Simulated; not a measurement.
# 2H-MoS2 on TaC(111): work function and capacitance

Wanted: Δφ, ε and EOT of 2H-MoS2 on TaC(111).

Main program and level: unnamed code; plane-wave DFT, PBE-D3(BJ), built-in PAW (set soft_1); PAW set soft_1, in the first sound run; inputs show where later runs differ.

## Step 1: Starting point

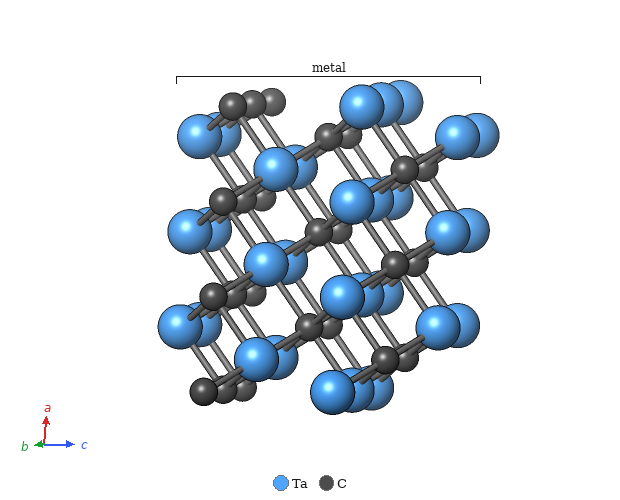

Start, viewed from the side, with the c axis across the page; tantalum blue, carbon dark grey. 3×2×1 cells are drawn. Some periodic images of atoms are drawn too.

The cell holds 7 atoms: 4 Ta and 3 C. Its edges and angles: a = 3.180 Å, b = 3.180 Å, c = 25.674 Å, α = 90.0°, β = 90.0°, γ = 120.0°. Vacuum lies along c.

## Step 2: The bare metal

The metal alone, strained to the film's lattice, gives the work function from which the change is counted. The dipole correction removes the false field that a one-sided slab makes across the periodic vacuum, so each face gets a flat vacuum level of its own.

File input.yaml:

```yaml
crystal:
  lattice:
    - [3.18, 0.0, 0.0]
    - [-1.59, 2.753960784, 0.0]
    - [0.0, 0.0, 25.6737859035]
  atoms:
    - { symbol: Ta, position: [0.66666667, 0.33333333, 0.350552117] }
    - { symbol: C, position: [0.0, 0.0, 0.400368078] }
    - { symbol: Ta, position: [0.33333333, 0.66666667, 0.450184039] }
    - { symbol: C, position: [0.66666667, 0.33333333, 0.5] }
    - { symbol: Ta, position: [0.0, 0.0, 0.549815961] }
    - { symbol: C, position: [0.33333333, 0.66666667, 0.599631922] }
    - { symbol: Ta, position: [0.66666667, 0.33333333, 0.649447883] }
kpoints:
  mp_grid: { grid: [12, 12, 1] }
hamiltonian:
  xc: pbe
  dispersion: d3bj
  pseudopotentials: { kind: paw, paw: { folder: soft_1 } }
scf:
  occupations: { method: fermi_dirac, width: 0.1 }
  convergence: { dr2_threshold: 1.0e-09 }
efield:
  axis: 3
  dipole_correction: true
  ramp_position: 0.97
  ramp_width: 0.06
relax:
  f_tol: 0.01
  max_steps: 90
  constraints: [{ sites: [0, 1, 2] }]
output:
  write_potential: true
  write_density: true
  volumetric_format: npy
```

Started as:

```sh
$ dft run input.yaml --threads 4 --pin off --max-ram 8192MiB --backend cpu --events-out ev --progress --plain --runs-dir out
```

Numbers of over 12 decimals in the logs are rounded to 6 here.

What it wrote:

```text
Engine: dft, x86_64-unknown-linux-gnu
Pseudopotentials: kind: paw
Pseudopotential: Ta, paw, valence charge 13, recommended cutoff 420 eV (normal), soft_1/Ta.paw
Pseudopotential: C, paw, valence charge 4, recommended cutoff 420 eV (normal), soft_1/C.paw
Functional definition: PBE
  parameter kappa = 0.804
  parameter beta = 0.066725
  exchange = pbe_x(kappa = kappa, mu = beta*pi^2/3)
  correlation = pbe_c(beta = beta)
Crystal: 7 atoms, lattice volume = 224.841 Å³
Basis set: ecut = 420 eV, 4405 PW (Γ), exchange–correlation on 48×48×360 points (8 copies of the dense FFT grid, shifted against one another)
Bands: 39, of which v1, the nominal top of the filled ones, is band 32 counted from 1 (31 counted from 0)
Symmetry: 6 space group operations
k-points: 19 of 144 (time reversal used)
Non-local potential: Ta, projectors of the file, l = 0: 3, l = 1: 2, l = 2: 2, l = 3: 1
Non-local potential: C, projectors of the file, l = 0: 2, l = 1: 2, l = 2: 1
PAW form: soft (Blöchl's): semilocal exchange-correlation on the pseudo side does not see the compensation charge
PAW one-centre angular grid: Ta, 590 points (default); XC on 64 Gauss nodes
PAW one-centre angular grid: C, 110 points (default); XC on 64 Gauss nodes
Initial density: superposition of atomic densities (neutral atoms: chi_scale 0, normalization atom)
Initial wavefunctions: pseudopotential atomic-orbital guess
Functional: x = pbe(κ = 0.804, μ = 0.219515), c = pbe(β = 0.066725)
SCF iter   1: F=—  HF=-40497.345711 eV  |F-HF|=—  |Δ(HF+E_count)|=         —  Δρ=8.67e-2  dr2=5.39e1  ethr=3.10e-3  p=0.000 e·Å  D=1.82e-13 V/Å  ΔV_dip=-0.00 eV  dr2_dipole=9.98e-7  V_vac-E_F(+/−)=6.50/6.50 eV  ⟨swp⟩=8.9  Hψ=8098  notcnv=0  defer=10
efield: sawtooth ramp at fractional position 0.9700 (set: `efield.ramp_position`, or a place that a band, a saddle search or an elastic batch's reference lends), width 0.0600; the density the first Hamiltonian is built on has a dipole p = 0.000 e·Å; the dipole correction subtracts the counter field D = 1.82e-13 V/Å, which shifts the + side's vacuum level by -0.00 eV against the − side's; the planar-averaged density in the ramp window peaks in size at 6.6e-7 e/Å³
automatic band count: the SCF goes on with 46 bands, as 39 were too few: the levels above may hold too much charge
preconditioner: auto → LDOS  [metal: Δε(μ)=0.026 eV  Ē_g=9.598 eV  σ=0.100 eV  W_gap=0.06  n_scr=18 (ndim 8)  ℏωp=14.0 eV  f_vac=0.533  D(μ)=3.61/eV (n_scr^D=12)  β→1.0]
SCF iter   2: F=—  HF=-40491.867962 eV  |F-HF|=—  |Δ(HF+E_count)|=    5.48e0  Δρ=5.79e-2  dr2=1.39e1  ethr=3.10e-3  p=0.000 e·Å  D=4.03e-5 V/Å  ΔV_dip=-0.00 eV  dr2_dipole=2.79e-5  V_vac-E_F(+/−)=4.87/4.87 eV  ⟨swp⟩=4.9  Hψ=2588  notcnv=0  defer=30
SCF iter   3: F=—  HF=-40489.663729 eV  |F-HF|=—  |Δ(HF+E_count)|=    2.20e0  Δρ=8.89e-3  dr2=2.85e-1  ethr=3.10e-3  p=0.000 e·Å  D=3.13e-5 V/Å  ΔV_dip=-0.00 eV  dr2_dipole=1.78e-6  V_vac-E_F(+/−)=5.00/5.00 eV  ⟨swp⟩=4.3  Hψ=2256  notcnv=0  defer=43
SCF iter   4: F=—  HF=-40489.633151 eV  |F-HF|=—  |Δ(HF+E_count)|=   3.06e-2  Δρ=3.89e-3  dr2=6.96e-2  ethr=4.45e-4  p=0.000 e·Å  D=4.36e-6 V/Å  ΔV_dip=-0.00 eV  dr2_dipole=8.65e-10  V_vac-E_F(+/−)=4.92/4.92 eV  ⟨swp⟩=2.2  Hψ=1481  notcnv=0  defer=44
SCF iter   5: F=—  HF=-40489.626869 eV  |F-HF|=—  |Δ(HF+E_count)|=   6.28e-3  Δρ=1.32e-3  dr2=4.15e-3  ethr=1.09e-4  p=0.000 e·Å  D=2.68e-6 V/Å  ΔV_dip=-0.00 eV  dr2_dipole=1.62e-8  V_vac-E_F(+/−)=4.84/4.84 eV  ⟨swp⟩=2.2  Hψ=1201  notcnv=0  defer=44
SCF iter   6: F=—  HF=-40489.626503 eV  |F-HF|=—  |Δ(HF+E_count)|=   3.66e-4  Δρ=5.14e-4  dr2=1.03e-3  ethr=6.48e-6  p=0.000 e·Å  D=1.11e-6 V/Å  ΔV_dip=-0.00 eV  dr2_dipole=1.28e-9  V_vac-E_F(+/−)=4.79/4.79 eV  ⟨swp⟩=2.5  Hψ=1309  notcnv=0  defer=44
SCF iter   7: F=—  HF=-40489.626561 eV  |F-HF|=—  |Δ(HF+E_count)|=   5.80e-5  Δρ=1.99e-4  dr2=6.34e-4  ethr=1.61e-6  p=0.000 e·Å  D=6.95e-7 V/Å  ΔV_dip=-0.00 eV  dr2_dipole=2.84e-9  V_vac-E_F(+/−)=4.76/4.76 eV  ⟨swp⟩=2.5  Hψ=1309  notcnv=0  defer=44
SCF iter   8: F=—  HF=-40489.626526 eV  |F-HF|=—  |Δ(HF+E_count)|=   3.53e-5  Δρ=6.52e-5  dr2=1.77e-5  ethr=9.91e-7  p=0.000 e·Å  D=2.47e-7 V/Å  ΔV_dip=-0.00 eV  dr2_dipole=3.04e-12  V_vac-E_F(+/−)=4.75/4.75 eV  ⟨swp⟩=2.1  Hψ=1017  notcnv=0  defer=44
SCF iter   9: F=—  HF=-40489.626538 eV  |F-HF|=—  |Δ(HF+E_count)|=   1.23e-5  Δρ=2.36e-5  dr2=1.90e-6  ethr=2.77e-8  p=0.000 e·Å  D=8.87e-8 V/Å  ΔV_dip=-0.00 eV  dr2_dipole=1.32e-12  V_vac-E_F(+/−)=4.75/4.75 eV  ⟨swp⟩=2.8  Hψ=1501  notcnv=0  defer=44
SCF iter  10: F=—  HF=-40489.626386 eV  |F-HF|=—  |Δ(HF+E_count)|=   1.52e-4  Δρ=9.27e-6  dr2=2.00e-7  ethr=2.97e-9  p=0.000 e·Å  D=9.33e-9 V/Å  ΔV_dip=-0.00 eV  dr2_dipole=5.36e-13  V_vac-E_F(+/−)=4.74/4.74 eV  ⟨swp⟩=2.5  Hψ=1496  notcnv=0  defer=44
SCF iter  11: F=—  HF=-40489.626386 eV  |F-HF|=—  |Δ(HF+E_count)|=   2.67e-8  Δρ=3.36e-6  dr2=3.74e-8  ethr=3.12e-10  p=0.000 e·Å  D=2.75e-8 V/Å  ΔV_dip=-0.00 eV  dr2_dipole=2.10e-12  V_vac-E_F(+/−)=4.74/4.74 eV  ⟨swp⟩=2.5  Hψ=1458  notcnv=0  defer=44
SCF iter  12: F=—  HF=-40489.626386 eV  |F-HF|=—  |Δ(HF+E_count)|=   2.68e-8  Δρ=1.20e-6  dr2=6.34e-9  ethr=5.84e-11  p=-0.000 e·Å  D=-1.20e-9 V/Å  ΔV_dip=0.00 eV  dr2_dipole=1.12e-12  V_vac-E_F(+/−)=4.74/4.74 eV  ⟨swp⟩=2.8  Hψ=1279  notcnv=0  defer=44
SCF iter  13: F=-40489.626386 eV  HF=-40489.626386 eV  |F-HF|=9.60e-10  |Δ(HF+E_count)|=   3.83e-9  Δρ=3.45e-7  dr2=3.00e-10  ethr=1.56e-12  p=0.000 e·Å  D=4.67e-9 V/Å  ΔV_dip=-0.00 eV  dr2_dipole=4.01e-13  V_vac-E_F(+/−)=4.74/4.74 eV  ⟨swp⟩=8.1  Hψ=5601  notcnv=0
SCF 1 converged in 13 iterations: F = -40489.626386 eV  dr2 = 3.00e-10
  greatest PAW one-centre occupation: 0.999 electrons in one spin orbital (limit 2), on the Ta atom at site 2 (counted from 0), in its partial waves of l = 0
relax step   1: F+E_penalty+E_count = -40489.62638628 eV  Δ(F+E_penalty+E_count) = +0.000e0 eV  max|allowed force component| = 1.919e0 eV/Å  Δτ_max = 0.0000 Å  (13 SCF iters, accepted)
Bands: 46, of which v1, the nominal top of the filled ones, is band 32 counted from 1 (31 counted from 0)
Initial density: handed on by an earlier stage of this run
Initial wavefunctions: those handed on with the density
SCF iter   1: F=—  HF=-40489.767809 eV  |F-HF|=—  |Δ(HF+E_count)|=         —  Δρ=1.07e-2  dr2=2.05e0  ethr=3.10e-3  p=-0.000 e·Å  D=-4.51e-8 V/Å  ΔV_dip=0.00 eV  dr2_dipole=3.00e-1  V_vac-E_F(+/−)=4.89/4.89 eV  ⟨swp⟩=5.1  Hψ=2293  notcnv=0  defer=41
[...]
SCF iter  10: F=—  HF=-40489.773978 eV  |F-HF|=—  |Δ(HF+E_count)|=   1.91e-8  Δρ=1.20e-6  dr2=7.30e-9  ethr=5.33e-11  p=0.003 e·Å  D=2.48e-3 V/Å  ΔV_dip=-0.06 eV  dr2_dipole=1.07e-10  V_vac-E_F(+/−)=4.69/4.75 eV  ⟨swp⟩=2.8  Hψ=1442  notcnv=0  defer=44
SCF iter  11: F=—  HF=-40489.773978 eV  |F-HF|=—  |Δ(HF+E_count)|=   2.86e-9  Δρ=4.97e-7  dr2=1.90e-9  ethr=1.14e-11  p=0.003 e·Å  D=2.49e-3 V/Å  ΔV_dip=-0.06 eV  dr2_dipole=2.45e-10  V_vac-E_F(+/−)=4.69/4.75 eV  ⟨swp⟩=2.2  Hψ=1127  notcnv=0  defer=44
SCF iter  12: F=-40489.773978 eV  HF=-40489.773978 eV  |F-HF|=3.71e-10  |Δ(HF+E_count)|=   2.78e-9  Δρ=2.79e-7  dr2=2.95e-10  ethr=1.56e-12  p=0.003 e·Å  D=2.49e-3 V/Å  ΔV_dip=-0.06 eV  dr2_dipole=4.84e-12  V_vac-E_F(+/−)=4.69/4.75 eV  ⟨swp⟩=9.4  Hψ=4912  notcnv=0
SCF 3 converged in 12 iterations: F = -40489.773978 eV  dr2 = 2.95e-10
relax step   3: F+E_penalty+E_count = -40489.77397843 eV  Δ(F+E_penalty+E_count) = -1.476e-1 eV  max|allowed force component| = 3.030e-1 eV/Å  Δτ_max = 0.0842 Å  (12 SCF iters, accepted)
SCF iter   1: F=—  HF=-40489.778665 eV  |F-HF|=—  |Δ(HF+E_count)|=         —  Δρ=9.59e-4  dr2=5.59e-3  ethr=2.56e-4  p=0.003 e·Å  D=2.49e-3 V/Å  ΔV_dip=-0.06 eV  dr2_dipole=1.41e-4  V_vac-E_F(+/−)=4.69/4.75 eV  ⟨swp⟩=2.1  Hψ=1358  notcnv=0  defer=42
efield: sawtooth ramp at fractional position 0.9700 (set: `efield.ramp_position`, or a place that a band, a saddle search or an elastic batch's reference lends), width 0.0600; the density the first Hamiltonian is built on has a dipole p = 0.003 e·Å; the dipole correction subtracts the counter field D = 2.49e-3 V/Å, which shifts the + side's vacuum level by -0.06 eV against the − side's; the planar-averaged density in the ramp window peaks in size at 1.8e-6 e/Å³
preconditioner: auto → LDOS  [metal: Δε(μ)=0.035 eV  Ē_g=8.275 eV  σ=0.100 eV  W_gap=0.09  n_scr=18 (ndim 8)  ℏωp=14.0 eV  f_vac=0.541  D(μ)=2.79/eV (n_scr^D=12)  β→1.0]
SCF iter   2: F=—  HF=-40489.779072 eV  |F-HF|=—  |Δ(HF+E_count)|=   4.07e-4  Δρ=1.10e-3  dr2=9.31e-3  ethr=8.73e-6  p=0.003 e·Å  D=2.61e-3 V/Å  ΔV_dip=-0.07 eV  dr2_dipole=2.85e-5  V_vac-E_F(+/−)=4.69/4.76 eV  ⟨swp⟩=2.5  Hψ=1346  notcnv=0  defer=42
SCF iter   3: F=—  HF=-40489.777746 eV  |F-HF|=—  |Δ(HF+E_count)|=   1.33e-3  Δρ=2.95e-4  dr2=6.75e-4  ethr=8.73e-6  p=0.003 e·Å  D=2.78e-3 V/Å  ΔV_dip=-0.07 eV  dr2_dipole=3.26e-6  V_vac-E_F(+/−)=4.69/4.76 eV  ⟨swp⟩=2.3  Hψ=1136  notcnv=0  defer=42
SCF iter   4: F=—  HF=-40489.777640 eV  |F-HF|=—  |Δ(HF+E_count)|=   1.06e-4  Δρ=4.76e-5  dr2=1.76e-5  ethr=1.05e-6  p=0.003 e·Å  D=2.71e-3 V/Å  ΔV_dip=-0.07 eV  dr2_dipole=7.73e-8  V_vac-E_F(+/−)=4.69/4.76 eV  ⟨swp⟩=3.0  Hψ=1254  notcnv=0  defer=42
SCF iter   5: F=—  HF=-40489.777645 eV  |F-HF|=—  |Δ(HF+E_count)|=   5.45e-6  Δρ=1.84e-5  dr2=1.91e-6  ethr=2.74e-8  p=0.003 e·Å  D=2.71e-3 V/Å  ΔV_dip=-0.07 eV  dr2_dipole=8.98e-8  V_vac-E_F(+/−)=4.69/4.76 eV  ⟨swp⟩=2.4  Hψ=1302  notcnv=0  defer=42
SCF iter   6: F=—  HF=-40489.777493 eV  |F-HF|=—  |Δ(HF+E_count)|=   1.52e-4  Δρ=5.94e-6  dr2=1.04e-7  ethr=2.99e-9  p=0.003 e·Å  D=2.71e-3 V/Å  ΔV_dip=-0.07 eV  dr2_dipole=5.88e-10  V_vac-E_F(+/−)=4.69/4.76 eV  ⟨swp⟩=2.3  Hψ=1260  notcnv=0  defer=42
SCF iter   7: F=—  HF=-40489.777493 eV  |F-HF|=—  |Δ(HF+E_count)|=   8.70e-8  Δρ=2.26e-6  dr2=1.89e-8  ethr=1.63e-10  p=0.003 e·Å  D=2.71e-3 V/Å  ΔV_dip=-0.07 eV  dr2_dipole=3.38e-9  V_vac-E_F(+/−)=4.69/4.76 eV  ⟨swp⟩=2.7  Hψ=1502  notcnv=0  defer=42
SCF iter   8: F=—  HF=-40489.777493 eV  |F-HF|=—  |Δ(HF+E_count)|=   1.99e-8  Δρ=1.09e-6  dr2=3.61e-9  ethr=2.95e-11  p=0.003 e·Å  D=2.71e-3 V/Å  ΔV_dip=-0.07 eV  dr2_dipole=5.41e-12  V_vac-E_F(+/−)=4.69/4.76 eV  ⟨swp⟩=2.1  Hψ=1150  notcnv=0  defer=42
SCF iter   9: F=-40489.777493 eV  HF=-40489.777493 eV  |F-HF|=2.26e-10  |Δ(HF+E_count)|=   5.14e-9  Δρ=3.18e-7  dr2=4.76e-10  ethr=1.56e-12  p=0.003 e·Å  D=2.71e-3 V/Å  ΔV_dip=-0.07 eV  dr2_dipole=3.33e-13  V_vac-E_F(+/−)=4.69/4.76 eV  ⟨swp⟩=9.9  Hψ=5233  notcnv=0
SCF 4 converged in 9 iterations: F = -40489.777493 eV  dr2 = 4.76e-10
relax step   4: F+E_penalty+E_count = -40489.77749304 eV  Δ(F+E_penalty+E_count) = -3.515e-3 eV  max|allowed force component| = 4.712e-3 eV/Å  Δτ_max = 0.0144 Å  (9 SCF iters, accepted)
NSCF: frozen V_eff on 19 k-points
the band table was solved once a step of the walk had ended and its energy, with any forces and stress, was formed, with the checks that follow a solve (5041 applications of the Hamiltonian). They found nothing against the state; the energy, forces and stress were not computed again (output.eigenvalues in the input reference)
WARN: The output density's exchange-correlation potential varies sharply where the density is thin. Do not read a vacuum level from v_tot or v_xc, or from such a field of the output density. On a cell that repeats whose density bears no net charge and no dipole along the vacuum's axis use v_es (v_loc + v_h of the components); under efield.dipole_correction with no amplitude use v_es + v_field, which holds any externa [...]
SCF converged after 9 iterations
Free energy (F): -40489.777493 eV
Harris-Foulkes:  -40489.777493 eV  (|F-HF|=2.26e-10)
Internal energy: -40489.683823 eV  (E = F + TS)
E sigma→0 (E₀):  -40489.730658 eV
Entropy (-TS):   -0.093670 eV (-13.381 meV/atom)
Fermi energy:    4.496767 eV
Dipole field:    D = 0.002711 V/Å  (p = 0.003369 e·Å, saw-weighted, corrected)
Work function:   Φ+ = 4.6881 eV   Φ− = 4.7577 eV
Levels:          The Fermi level and band energies are counted from a zero that moves with the ramp; work functions are not
--- Per-component energies (eV) ---
  E_band       = -1264.453166
  E_kinetic    = 1820.683692
  E_local      = -73872.712237  (includes V_loc(G=0)·N_el)
  E_nonlocal   = 26.131618
  E_hartree    = 36150.586962
  E_xc         = -1423.452328
  E_vxc        = -1105.202149  (∫ρ·V_xc dr)
  E_paw        = -33517.800160  (= ΣΔE_a)
  E_vpaw       = -434.528239  (= ΣTr[D̂ρ^β])
  E_aug_tail   = 0.000441  (compensation charges beyond the density's cutoff)
  E_efield     = 0.000005  (sawtooth field / dipole correction)
  E_vefield    = 0.000244  (∫n·V_field dr)
  E_ewald      = 30329.419474
  E_disp       = -2.541289  (pairwise vdW)
  E_smearing   = -0.093670  (= −TS)
  E_closure    = -0.000000  (closes the sum)
  Σ components = -40489.777493   (vs F -40489.777493, Δ=0.00e0)
--- Forces (eV/Å), atoms counted from 1 ---
  atom   1  Ta     0.00000000    -0.00000000     1.79111622
  atom   2  C      0.00000000     0.00000000    -0.98662026
  atom   3  Ta     0.00000000     0.00000000    -0.81112155
  atom   4  C      0.00000000    -0.00000000     0.00067933
  atom   5  Ta     0.00000000    -0.00000000    -0.00303964
  atom   6  C      0.00000000    -0.00000000     0.00471205
  atom   7  Ta     0.00000000     0.00000000     0.00426927
  max |Σ_I F_I| component: 4.58e-6 eV/Å
--- Band table (eV; the first three rows and the last of 19) ---
  k-point 0: bands = [... 28 lower, 3.2226, 3.6942, 3.6942, 3.8191, 3.9945, 4.8687, 4.8687, 5.5116, ... 10 higher]
  k-point 1: bands = [... 28 lower, 3.1483, 3.4979, 3.7823, 3.9100, 4.1333, 4.7043, 4.9089, 5.1800, ... 10 higher]
  k-point 2: bands = [... 28 lower, 2.5833, 3.3819, 3.5525, 4.1172, 4.4633, 4.7402, 5.2263, 5.2766, ... 10 higher]
  k-point 18: bands = [... 28 lower, 3.6603, 3.8343, 4.1784, 4.1939, 5.5034, 6.1260, 6.1951, 6.4969, ... 10 higher]
--- Relaxed structure (4 steps of the walk, 3 accepted, 0 SCFs on fresh bases) ---
  F+E_penalty+E_count = -40489.77749304 eV   max|allowed force component| = 4.712e-3 eV/Å
  atoms:
    - { symbol: Ta, position: [0.666667, 0.333333, 0.350552] }
    - { symbol: C, position: [5.211250928537754e-17, 5.286776313154905e-17, 0.400368] }
    - { symbol: Ta, position: [0.333333, 0.666667, 0.450184] }
    - { symbol: C, position: [0.666667, 0.333333, 0.500733] }
    - { symbol: Ta, position: [5.211250928537754e-17, 5.286776313154905e-17, 0.551740] }
    - { symbol: C, position: [0.333333, 0.666667, 0.602013] }
    - { symbol: Ta, position: [0.666667, 0.333333, 0.646307] }
```

Wall time 14 s (4 threads of Intel Xeon Platinum 8488C (Sapphire Rapids), shared host); peak memory 0.7 GiB; 55 s of CPU time.

Relaxation path:

| step | energy less that of the first step (eV) | largest force component (eV/Å) |
| --- | --- | --- |
| 1 | 0.0000 | 1.9186 |
| 2 | 0.0027 | 2.0514 |
| 3 | -0.1476 | 0.3029 |
| 4 | -0.1511 | 0.0047 |

Relaxation step 2 was tried and not accepted.

Forces are held to the 6 operations that the run works with; a distortion that breaks them can't arise in this run.

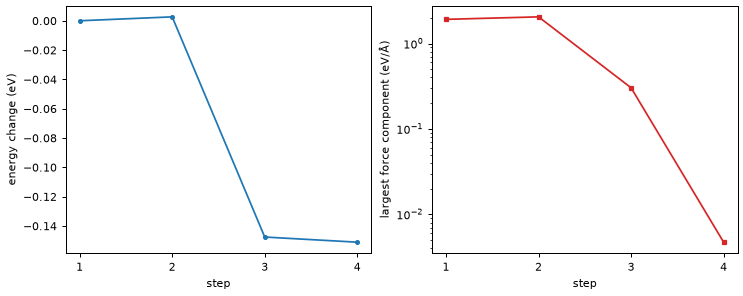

Energy and largest force along the relaxation.

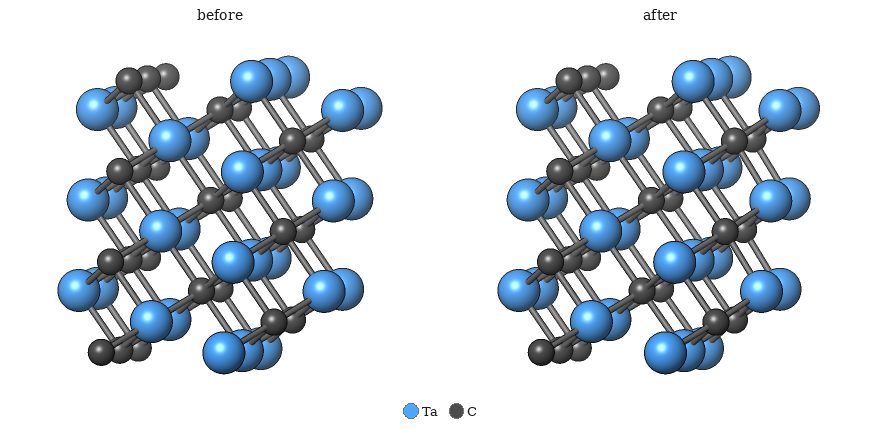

The structure before and after the relaxation, drawn at the same scale.

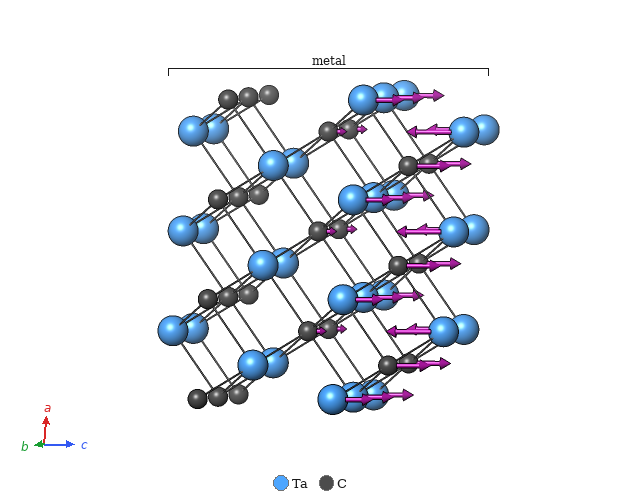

Displacements in the relaxation, exaggerated; the longest in the cell stands for 0.08 Å. 3×2×1 cells are drawn. Some periodic images of atoms are drawn too.

The atoms that moved most (Å):

| atom | dx | dy | dz | length |
| --- | --- | --- | --- | --- |
| Ta7 | 0.000 | 0.000 | -0.081 | 0.081 |
| C6 | 0.000 | 0.000 | 0.061 | 0.061 |
| Ta5 | 0.000 | 0.000 | 0.049 | 0.049 |
| C4 | 0.000 | 0.000 | 0.019 | 0.019 |

The relaxed structure:

```cif
data_structure
_symmetry_space_group_name_H-M 'P 1'
_symmetry_Int_Tables_number 1
_cell_length_a 3.1800
_cell_length_b 3.1800
_cell_length_c 25.6738
_cell_angle_alpha 90.000
_cell_angle_beta 90.000
_cell_angle_gamma 120.000
_cell_volume 224.84
loop_
_atom_site_label
_atom_site_type_symbol
_atom_site_fract_x
_atom_site_fract_y
_atom_site_fract_z
_atom_site_occupancy
Ta1 Ta 0.66667 0.33333 0.35055 1
C2 C 0.00000 0.00000 0.40037 1
Ta3 Ta 0.33333 0.66667 0.45018 1
C4 C 0.66667 0.33333 0.50073 1
Ta5 Ta 0.00000 0.00000 0.55174 1
C6 C 0.33333 0.66667 0.60201 1
Ta7 Ta 0.66667 0.33333 0.64631 1
```

This step gave:

| Item | Value |
| --- | --- |
| energy at zero smearing | -40489.7307 eV |
| work function, upper face | 4.688 eV |
| work function, lower face | 4.758 eV |
| dipole along the normal | 0.003369 e·Å |
| step between the vacuum levels | -0.06960 eV |

(Part 1 of 6 ends here.)

[Logs are printed without paths, hosts, clocks, repeated set-up lines and the standing remarks that a program may print on its own settings, such as how far it seeks lower states.]

[Hosts, paths, dates, database ids (printed as entryN), source tags and the programs' standing remarks are cut or masked in the printed files.]

[Maps of the electrostatic potential energy from the program leave out the sawtooth potential of an applied field or a dipole correction, so their vacuum need not be flat; planar profiles and work functions include it.]
